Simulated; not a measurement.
# Scatterers in a Pb chain started as a zigzag

Aim: how strongly do single defects scatter electrons in this chain?

Program: an electronic-structure code. Level of theory: DFT PBE, plane waves, PAW; relaxation of a chain's period, in the first sound run; inputs show where later runs differ. Results are calculated unless marked as measured.

### Step 1. The starting structure

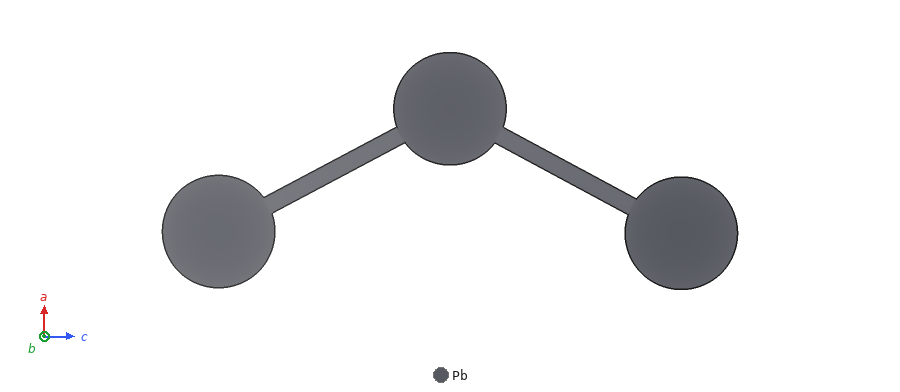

Start, viewed from the side, with the c axis across the page; lead dark grey. Some periodic images of atoms are drawn too.

The cell holds 2 atoms: 2 Pb. Its edges and angles: a = 9.000 Å, b = 7.500 Å, c = 4.899 Å, α = 90.0°, β = 90.0°, γ = 90.0°. Vacuum lies along a and b. The structure's axis is c.

### Step 2. The relaxed wire

Band widths follow the bond lengths, so the chain is relaxed first. The atoms and the third cell vector are free; the box across stays fixed as vacuum. Moments are seeded so that a magnetic state can form if it lies lower. A Fermi-Dirac smearing is set since the result may be a metal. The pressure printed is a third of the stress's trace over the whole box, vacuum included; only the stress along the axis is relaxed.

input.yaml

```yaml
crystal:
  lattice:
    - [9.0, 0.0, 0.0]
    - [0.0, 7.5, 0.0]
    - [0.0, 0.0, 4.8985932452]
  atoms:
    - { symbol: Pb, position: [0.427649216, 0.5, 0.0], spin: 0.5 }
    - { symbol: Pb, position: [0.572350784, 0.5, 0.5], spin: 0.5 }
magnetization:
  spin_polarized: true
kpoints:
  mp_grid: { grid: [1, 1, 17] }
scf:
  occupations: { method: fermi_dirac, width: 0.05 }
hamiltonian:
  xc: pbe
relax:
  cell: { fix: [a, b, alpha, beta, gamma] }
  max_steps: 60
```

The run is started by

```sh
dft run input.yaml --threads 4 --pin off --max-ram 8192MiB --backend cpu --events-out ev --progress --plain --runs-dir out
```

Numbers of over 12 decimals in the logs are rounded to 6 here.

Log:

```text
Engine: dft, aarch64-unknown-linux-gnu
Pseudopotentials: kind: paw
Pseudopotential: Pb, paw, valence charge 14, recommended cutoff 420 eV (normal), Pb.paw
Functional definition: PBE
  parameter kappa = 0.804
  parameter beta = 0.066725
  exchange = pbe_x(kappa = kappa, mu = beta*pi^2/3)
  correlation = pbe_c(beta = beta)
Crystal: 2 atoms, lattice volume = 330.655 Å³
Basis set: ecut = 420 eV, 6439 PW (Γ), exchange–correlation on 128×108×72 points (8 copies of the dense FFT grid, shifted against one another)
Bands: 19, of which v1, the nominal top of the filled ones, is band 14 counted from 1 (13 counted from 0)
Symmetry: 8 space group operations
Space group: Pmma (ITA 51), of the structure as read, at distance tolerance 6.9e-5 Å
Magnetic group: BNS 51.289 (UNI 387), of the structure as read, at distance tolerance 6.9e-5 Å
k-points: 9 of 17
Non-local potential: Pb, projectors of the file, l = 0: 2, l = 1: 2, l = 2: 2, l = 3: 2
PAW form: soft (Blöchl's): semilocal exchange-correlation on the pseudo side does not see the compensation charge
PAW one-centre angular grid: Pb, 590 points (default); XC on 64 Gauss nodes
Initial density: superposition of atomic densities (neutral atoms: chi_scale 0, normalization atom)
Starting moments: Σ|m| = 1 μB on 2 of 2 sites
Initial wavefunctions: pseudopotential atomic-orbital guess
Functional: x = pbe(κ = 0.804, μ = 0.219515), c = pbe(β = 0.066725)
iter 1 solved again at ethr=1.31e-3 eV; its pass at ethr=3.10e-3 eV (dr2=3.65e-1 eV) is discarded
SCF iter   1: F=—  HF=-23810.609723 eV  |F-HF|=—  |Δ(HF+E_count)|=         —  Δρ=9.37e-3 (↑9.37e-3 ↓8.93e-3)  dr2=3.69e-1  dr2_m=2.10e-1  M=0.063 μB ∫|m|=0.064 μB  β_m=0.30  ethr=1.31e-3  ⟨swp⟩=1.0  Hψ=2595  notcnv=0
preconditioner: auto → Resta (q_TF=auto, 1.808 Å⁻¹)  ε∞=1.8  [insulator: Δε(μ)=0.127 eV  Ē_g=5.298 eV  σ=0.050 eV  W_gap=0.56  n_scr=34 (ndim 8)  ℏωp=4.8 eV  f_vac=0.612  D(μ)=1.22/eV (n_scr^D=2)  ε∞_Penn≈1.8  vacuum switching on, ρ_ref=2.0e-3 e/Å³]
spin=Collinear: Resta preconditioning applied to the charge; magnetization (m = ρ↑ − ρ↓) channel mixes plain (no charge-response kernel on spin).
SCF iter   2: F=—  HF=-23810.570279 eV  |F-HF|=—  |Δ(HF+E_count)|=   3.94e-2  Δρ=6.52e-3 (↑6.52e-3 ↓6.39e-3)  dr2=1.70e-1  dr2_m=1.05e-1  M=0.044 μB ∫|m|=0.045 μB  β_m=0.30  ethr=1.31e-3  ⟨swp⟩=2.0  Hψ=393  notcnv=0
SCF iter   3: F=—  HF=-23810.535572 eV  |F-HF|=—  |Δ(HF+E_count)|=   3.47e-2  Δρ=4.40e-3 (↑4.04e-3 ↓4.40e-3)  dr2=7.77e-3  dr2_m=5.25e-2  M=0.030 μB ∫|m|=0.031 μB  β_m=0.30  ethr=6.07e-4  ⟨swp⟩=3.8  Hψ=689  notcnv=0
SCF iter   4: F=—  HF=-23810.542550 eV  |F-HF|=—  |Δ(HF+E_count)|=   6.98e-3  Δρ=2.98e-3 (↑2.91e-3 ↓2.98e-3)  dr2=1.10e-3  dr2_m=2.62e-2  M=0.020 μB ∫|m|=0.022 μB  β_m=0.30  ethr=2.78e-5  ⟨swp⟩=2.0  Hψ=676  notcnv=0
SCF iter   5: F=—  HF=-23810.546192 eV  |F-HF|=—  |Δ(HF+E_count)|=   3.64e-3  Δρ=2.11e-3 (↑2.06e-3 ↓2.11e-3)  dr2=3.45e-4  dr2_m=1.30e-2  M=0.015 μB ∫|m|=0.016 μB  β_m=0.30  ethr=3.93e-6  ⟨swp⟩=2.4  Hψ=487  notcnv=0
SCF iter   6: F=—  HF=-23810.548076 eV  |F-HF|=—  |Δ(HF+E_count)|=   1.88e-3  Δρ=1.48e-3 (↑1.48e-3 ↓1.45e-3)  dr2=6.65e-6  dr2_m=6.50e-3  M=0.011 μB ∫|m|=0.012 μB  β_m=0.30  ethr=1.23e-6  ⟨swp⟩=2.3  Hψ=484  notcnv=0
SCF iter   7: F=—  HF=-23810.549013 eV  |F-HF|=—  |Δ(HF+E_count)|=   9.38e-4  Δρ=1.04e-3 (↑1.04e-3 ↓1.03e-3)  dr2=2.17e-6  dr2_m=3.25e-3  M=0.008 μB ∫|m|=0.009 μB  β_m=0.30  ethr=2.38e-8  ⟨swp⟩=2.6  Hψ=633  notcnv=0
Mixer restart at iter 7: flushing history
spin-set hold released at iteration 7 (site moments contracting): the magnetisation degrees of freedom join the quasi-Newton model from the next iteration; the mixer history was flushed
SCF iter   8: F=—  HF=-23810.549494 eV  |F-HF|=—  |Δ(HF+E_count)|=   4.81e-4  Δρ=7.35e-4 (↑7.35e-4 ↓7.27e-4)  dr2=1.14e-6  dr2_m=1.62e-3  M=0.006 μB ∫|m|=0.007 μB  β_m=0.65  ethr=7.74e-9  ⟨swp⟩=2.5  Hψ=636  notcnv=0
SCF iter   9: F=—  HF=-23810.549996 eV  |F-HF|=—  |Δ(HF+E_count)|=   5.02e-4  Δρ=1.10e-5 (↑1.10e-5 ↓1.04e-5)  dr2=1.91e-8  dr2_m=3.42e-7  M=0.001 μB ∫|m|=0.001 μB  β_m=0.82  ethr=4.08e-9  ⟨swp⟩=3.1  Hψ=667  notcnv=0
SCF iter  10: F=—  HF=-23810.549995 eV  |F-HF|=—  |Δ(HF+E_count)|=   5.15e-7  Δρ=3.91e-6 (↑3.91e-6 ↓3.65e-6)  dr2=2.21e-9  dr2_m=4.29e-8  M=0.000 μB ∫|m|=0.000 μB  β_m=0.91  ethr=6.81e-11  ⟨swp⟩=5.0  Hψ=1202  notcnv=0
SCF iter  11: F=—  HF=-23810.549996 eV  |F-HF|=—  |Δ(HF+E_count)|=   1.75e-7  Δρ=3.80e-7 (↑3.77e-7 ↓3.80e-7)  dr2=1.86e-9  dr2_m=1.78e-10  M=0.000 μB ∫|m|=0.000 μB  β_m=0.85  ethr=7.90e-12  ⟨swp⟩=4.0  Hψ=994  notcnv=0
SCF iter  12: F=—  HF=-23810.549996 eV  |F-HF|=—  |Δ(HF+E_count)|=  2.26e-10  Δρ=1.24e-7 (↑1.24e-7 ↓1.24e-7)  dr2=1.17e-10  dr2_m=3.01e-11  M=0.000 μB ∫|m|=0.000 μB  β_m=0.84  ethr=6.65e-12  ⟨swp⟩=3.0  Hψ=917  notcnv=0
SCF iter  13: F=-23810.549996 eV  HF=-23810.549996 eV  |F-HF|=3.64e-12  |Δ(HF+E_count)|=  1.09e-10  Δρ=2.88e-8 (↑2.82e-8 ↓2.88e-8)  dr2=4.08e-12  dr2_m=2.00e-12  M=0.000 μB ∫|m|=0.000 μB  ethr=1.00e-12  ⟨swp⟩=2.0  Hψ=666  notcnv=0
WARN: the starting moments were not kept: the SCF closed with an absolute magnetisation of 2.4e-6 μB, where they sum to 1 μB in size (2 sites). That is at most 0.1 of that sum. Measured as dr2_m measures the in/out step, that magnetisation stands 2.5e-13 eV from none, at or under the dr2_threshold of 1.0e-7 eV: it is no larger than a step whose dr2_m would equal this threshold. The system may hold no moment; this SCF [...]
SCF 1 converged in 13 iterations: F = -23810.549996 eV  dr2 = 4.08e-12
  greatest PAW one-centre occupation: 0.978 electrons in one spin orbital (limit 2), on the Pb atom at site 1 (counted from 0), in its partial waves of l = 2
relax step   1: F+E_penalty+E_count = -23810.54999558 eV  Δ(F+E_penalty+E_count) = +0.000e0 eV  max|allowed force component| = 9.865e-1 eV/Å  Δτ_max = 0.0000 Å  P = +0.755 GPa  Ω = 330.655 Å³  fix = [a, b, alpha, beta, gamma]  reactions: a +0.693, b +0.286 GPa  (13 SCF iters, dr2 threshold 1.00e-7 eV, accepted)
Crystal: 2 atoms, lattice volume = 331.020 Å³
Basis set: ecut = 420 eV, 6471 PW (Γ), exchange–correlation on 128×108×72 points (8 copies of the dense FFT grid, shifted against one another)
Initial density: handed on by an earlier stage of this run
Starting moments: Σ|m| = 1 μB on 2 of 2 sites; this step starts from the density that it was given
Initial wavefunctions: those handed on with the density
iter 1 solved again at ethr=9.61e-5 eV; its pass at ethr=3.10e-3 eV (dr2=2.69e-2 eV) is discarded
[...]
SCF iter   4: F=—  HF=-23810.676074 eV  |F-HF|=—  |Δ(HF+E_count)|=   1.77e-5  Δρ=2.29e-5 (↑1.80e-5 ↓2.29e-5)  dr2=8.10e-6  dr2_m=1.47e-7  M=-0.000 μB ∫|m|=0.000 μB  β_m=0.76  ethr=1.14e-7  ⟨swp⟩=2.5  Hψ=606  notcnv=0
iter 5 did not close the SCF: its close was put off for a magnetic moment that had not settled (scf_convergence_deferred on its scf_iter line)
SCF iter   5: F=-23810.676076 eV  HF=-23810.676076 eV  |F-HF|=1.19e-7  |Δ(HF+E_count)|=   1.25e-6  Δρ=5.43e-6 (↑5.43e-6 ↓3.65e-6)  dr2=1.76e-7  dr2_m=3.40e-8  M=-0.000 μB ∫|m|=0.000 μB  β_m=0.84  ethr=7.14e-10  ⟨swp⟩=3.6  Hψ=1498  notcnv=0
iter 6 did not close the SCF: its close was put off for a magnetic moment that had not settled (scf_convergence_deferred on its scf_iter line)
SCF iter   6: F=-23810.676076 eV  HF=-23810.676076 eV  |F-HF|=4.93e-9  |Δ(HF+E_count)|=   1.50e-7  Δρ=1.50e-6 (↑1.20e-6 ↓1.50e-6)  dr2=1.49e-8  dr2_m=2.66e-9  M=-0.000 μB ∫|m|=0.000 μB  β_m=0.86  ethr=6.28e-10  ⟨swp⟩=2.0  Hψ=1202  notcnv=0
iter 7 did not close the SCF: its close was put off for a magnetic moment that had not settled (scf_convergence_deferred on its scf_iter line)
SCF iter   7: F=-23810.676076 eV  HF=-23810.676076 eV  |F-HF|=1.06e-10  |Δ(HF+E_count)|=   1.14e-8  Δρ=4.79e-7 (↑4.24e-7 ↓4.79e-7)  dr2=2.04e-9  dr2_m=1.26e-10  M=-0.000 μB ∫|m|=0.000 μB  β_m=0.81  ethr=5.31e-11  ⟨swp⟩=1.6  Hψ=1030  notcnv=0
SCF iter   8: F=-23810.676076 eV  HF=-23810.676076 eV  |F-HF|=1.09e-10  |Δ(HF+E_count)|=  6.40e-10  Δρ=9.26e-8 (↑9.26e-8 ↓8.39e-8)  dr2=8.71e-11  dr2_m=8.17e-12  M=-0.000 μB ∫|m|=0.000 μB  ethr=7.28e-12  ⟨swp⟩=1.0  Hψ=1011  notcnv=0
the starting moments were not kept: the SCF closed with an absolute magnetisation of 7.3e-6 μB, where they sum to 1 μB in size (2 sites). That is at most 0.1 of that sum. Measured as dr2_m measures the in/out step, that magnetisation stands 2.2e-12 eV from none, at or under the dr2_threshold of 2.0e-7 eV: it is no larger than a step whose dr2_m would equal this threshold.
SCF 3 converged in 8 iterations: F = -23810.676076 eV  dr2 = 8.71e-11
relax step   3: F+E_penalty+E_count = -23810.67607585 eV  Δ(F+E_penalty+E_count) = -2.392e-2 eV  max|allowed force component| = 1.498e-2 eV/Å  Δτ_max = 0.0580 Å  P = +0.083 GPa  Ω = 331.336 Å³  energy of the carried Pulay correction = -1.785e-5 eV  fix = [a, b, alpha, beta, gamma]  reactions: a +0.076, b +0.271 GPa  (8 SCF iters, dr2 threshold 2.00e-7 eV, accepted)
[...]
relax step   4: F+E_penalty+E_count = -23810.67647040 eV  Δ(F+E_penalty+E_count) = -3.945e-4 eV  max|allowed force component| = 1.380e-3 eV/Å  Δτ_max = 0.0006 Å  P = +0.105 GPa  Ω = 330.493 Å³  energy of the carried Pulay correction = +4.255e-6 eV  fix = [a, b, alpha, beta, gamma]  reactions: a +0.088, b +0.272 GPa  (6 SCF iters, dr2 threshold 2.46e-8 eV, accepted)
Initial wavefunctions: pseudopotential atomic-orbital guess (no wavefunctions were taken with the density)
iter 1 solved again at ethr=1.12e-7 eV; its pass at ethr=3.10e-3 eV (dr2=3.15e-5 eV) is discarded
SCF iter   1: F=—  HF=-23810.676478 eV  |F-HF|=—  |Δ(HF+E_count)|=         —  Δρ=2.74e-7 (↑2.67e-7 ↓2.74e-7)  dr2=4.40e-10  dr2_m=9.82e-12  M=0.000 μB ∫|m|=0.000 μB  β_m=0.30  ethr=1.12e-7  ⟨swp⟩=3.4  Hψ=3062  notcnv=0
eigensolver tolerance schedule: the retry pair's looser diagonalisation over-reported the residual by 71612.53 of it (diagonalisation noise at an unbounded share of the residual, at the tolerance the schedule requests for it); recorded, not acted on — ethr = c·dr2/N_el stays at c = 1.0e-1
preconditioner: auto → LDOS  [metal: Δε(μ)=0.090 eV  Ē_g=15.763 eV  σ=0.050 eV  W_gap=0.42  n_scr=34 (ndim 8)  ℏωp=10.8 eV  f_vac=0.633  D(μ)=2.09/eV (n_scr^D=4)]
spin=Collinear: LDOS preconditioning applied to the charge; magnetization (m = ρ↑ − ρ↓) channel mixes plain (no charge-response kernel on spin).
SCF iter   2: F=—  HF=-23810.676467 eV  |F-HF|=—  |Δ(HF+E_count)|=   1.04e-5  Δρ=1.52e-7 (↑1.34e-7 ↓1.52e-7)  dr2=1.55e-10  dr2_m=5.53e-12  M=0.000 μB ∫|m|=0.000 μB  β_m=0.29  ethr=1.57e-12  ⟨swp⟩=4.0  Hψ=1112  notcnv=0
SCF iter   3: F=—  HF=-23810.676467 eV  |F-HF|=—  |Δ(HF+E_count)|=  4.73e-11  Δρ=1.20e-7 (↑1.05e-7 ↓1.20e-7)  dr2=9.13e-11  dr2_m=3.57e-12  M=0.000 μB ∫|m|=0.000 μB  β_m=0.65  ethr=1.00e-12  ⟨swp⟩=1.0  Hψ=342  notcnv=0
SCF iter   4: F=-23810.676467 eV  HF=-23810.676467 eV  |F-HF|=3.64e-12  |Δ(HF+E_count)|=  1.46e-10  Δρ=2.25e-8 (↑2.23e-8 ↓2.25e-8)  dr2=4.10e-12  dr2_m=9.09e-14  M=0.000 μB ∫|m|=0.000 μB  ethr=1.00e-12  ⟨swp⟩=4.0  Hψ=1668  notcnv=0
the starting moments were not kept: the SCF closed with an absolute magnetisation of 1.2e-6 μB, where they sum to 1 μB in size (2 sites). That is at most 0.1 of that sum. Measured as dr2_m measures the in/out step, that magnetisation stands 5.3e-14 eV from none, at or under the dr2_threshold of 2.0e-11 eV: it is no larger than a step whose dr2_m would equal this threshold.
SCF 5 converged in 4 iterations: F = -23810.676467 eV  dr2 = 4.10e-12
relax step   5: F+E_penalty+E_count = -23810.67646741 eV  Δ(F+E_penalty+E_count) = +2.992e-6 eV  max|allowed force component| = 1.381e-3 eV/Å  Δτ_max = 0.0000 Å  P = +0.105 GPa  Ω = 330.493 Å³  fix = [a, b, alpha, beta, gamma]  reactions: a +0.088, b +0.272 GPa  stress off target by 4.54e-2 GPa on what of the cell is left free  SCF on the basis re-selected at this cell (its energy is not comparable with the rows above)  (4 SCF iters)
basis re-selected at this cell: Δ(F+E_penalty+E_count) = +2.992e-6 eV, ΔP = -0.000 GPa vs the last step (what re-selecting the basis moved, of the pressure what is left beyond the Pulay correction that the steps carried, after the strain that the cell walked since its last selection, with what the two solves' SCF thresholds leave and, on support functions, any second-order correction that the steps lacked; it is no m [...]
SCF converged after 4 iterations
Magnetization: 0.0000 μB (14.0000 up, 14.0000 down)
Absolute magnetization: 0.0000 μB (∫|ρ↑−ρ↓|, with the PAW one-centre terms)
Spin contamination: 0.0000 ħ² per cell (⟨S²⟩ above its minimum at these occupations)
Per-site moments (μB) at R_I (Å): [(1.3392993175149202e-7, 1.200270), (1.3392993173453612e-7, 1.200270)]
Free energy (F): -23810.676467 eV
Harris-Foulkes:  -23810.676467 eV  (|F-HF|=3.64e-12)
Internal energy: -23810.660273 eV  (E = F + TS)
E sigma→0 (E₀):  -23810.668370 eV
Entropy (-TS):   -0.016194 eV (-8.097 meV/atom)
Fermi energy:    -1.215685 eV
--- Per-component energies (eV) ---
  E_band       = -404.508142
  E_kinetic    = 577.177689
  E_local      = -5302.962449  (includes V_loc(G=0)·N_el)
  E_nonlocal   = 699.108408
  E_hartree    = 2277.741279
  E_xc         = -438.304152
  E_vxc        = -260.567515  (∫ρ·V_xc dr)
  E_paw        = -20813.009498  (= ΣΔE_a)
  E_vpaw       = -672.746965  (= ΣTr[D̂ρ^β])
  E_aug_tail   = 0.000098  (compensation charges beyond the density's cutoff)
  E_ewald      = -810.411648
  E_smearing   = -0.016194  (= −TS)
  E_closure    = 0.000000  (closes the sum)
  Σ components = -23810.676467   (vs F -23810.676467, Δ=0.00e0)
--- Forces (eV/Å), atoms counted from 1 ---
  atom   1  Pb    -0.00138071     0.00000000    -0.00000000
  atom   2  Pb     0.00138071    -0.00000000     0.00000000
  max |Σ_I F_I| component: 2.17e-19 eV/Å
--- Stress (GPa, compression-positive) ---
        0.088299       0.000000      -0.000000
        0.000000       0.271788       0.000000
       -0.000000       0.000000      -0.045402
  P = ⅓ Tr σ = 0.1049 GPa (1.049 kbar)
--- Relaxed structure (4 steps of the walk, 4 accepted, 1 SCFs on fresh bases) ---
  F+E_penalty+E_count = -23810.67646741 eV   max|allowed force component| = 1.381e-3 eV/Å   (the final SCF, on the basis selected at the relaxed cell)
  cell:  # Å, volume = 330.4930 Å³
    - [9.0, 0, 0]
    - [0, 7.5, 0]
    - [0, 0, 4.896192]
  atoms:
    - { symbol: Pb, position: [0.412627, 0.500000, 0] }
    - { symbol: Pb, position: [0.587373, 0.500000, 0.500000] }
```

Wall time 21 s (4 threads of Arm Neoverse N1, shared host); peak memory 0.67 GiB; 76 s of CPU time.

The steps of the relaxation:

```tsv
step	energy less that of the first step (eV)	largest force component (eV/Å)	pressure (GPa)	volume (Å³)
1	0.0000	0.9865	0.75	330.66
2	-0.1022	0.4083	-0.15	331.02
3	-0.1261	0.0150	0.08	331.34
4	-0.1265	0.0014	0.11	330.49
5*	-0.1265	0.0014	0.10	330.49
```

Relaxation steps marked * repeat the geometry before them on a plane-wave basis chosen anew for their cell, so energy and pressure can jump there.

The run keeps the 8 symmetry operations that it works with, so distortions that break them were not tested.

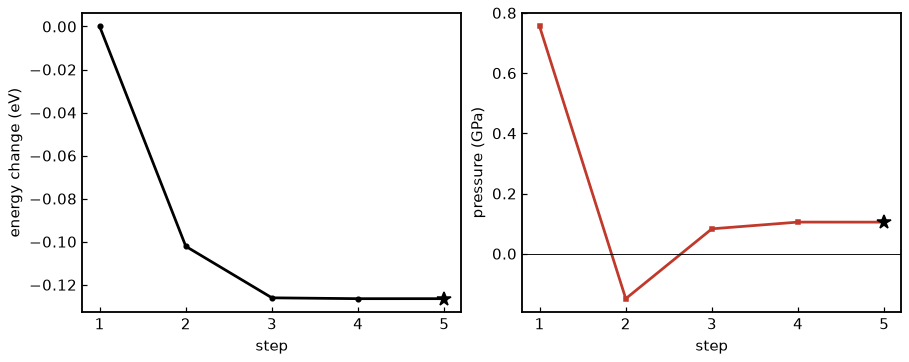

Energy and pressure along the relaxation. Stars mark steps on a basis chosen anew.

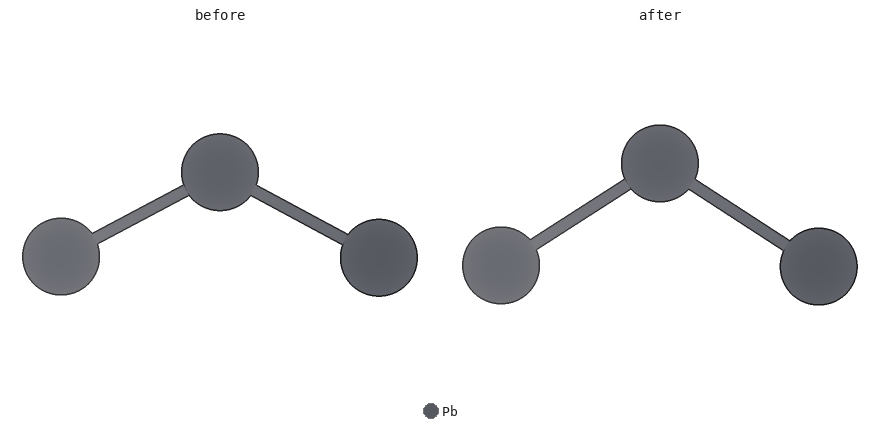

The structure before and after the relaxation, drawn at the same scale.

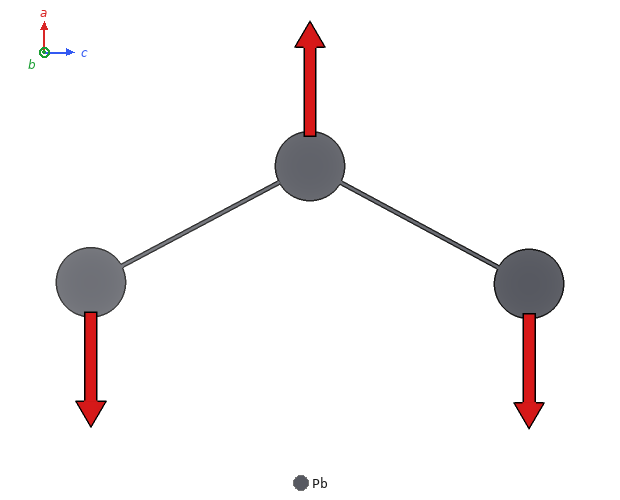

Displacements in the relaxation, exaggerated, measured against the changing cell; the longest in the cell stands for 0.14 Å. Some periodic images of atoms are drawn too.

```tsv
cell as run	before	after	change
c (Å)	4.899	4.896	-0.0 %
```

The atoms that moved most (Å, along periodic axes as changes of fractional coordinates times the final cell, across vacuum about the mean position):

```tsv
atom	dx	dy	dz	length
Pb1	-0.135	0.000	0.000	0.135
Pb2	0.135	0.000	0.000	0.135
```

Final coordinates:

```xyz
2
Lattice="9.0000 0.0000 0.0000 0.0000 7.5000 0.0000 0.0000 0.0000 4.8962" Properties=species:S:1:pos:R:3
Pb    3.7136    3.7500    0.0000
Pb    5.2864    3.7500    2.4481
```

Numbers from this step:

| Property | Result |
| --- | --- |
| energy at zero smearing | -23810.6684 eV |
| cell length along the wire | 4.896 Å |

The cell's length comes to 4.896 Å with no moment.

(Continued in part 2 of 5.)

[Logs are printed without paths, hosts, clocks, repeated set-up lines and the standing remarks that a program may print on its own settings, such as how far it seeks lower states.]

[Hosts, paths, dates, database ids (printed as entryN), source tags and the programs' standing remarks are cut or masked in the printed files.]
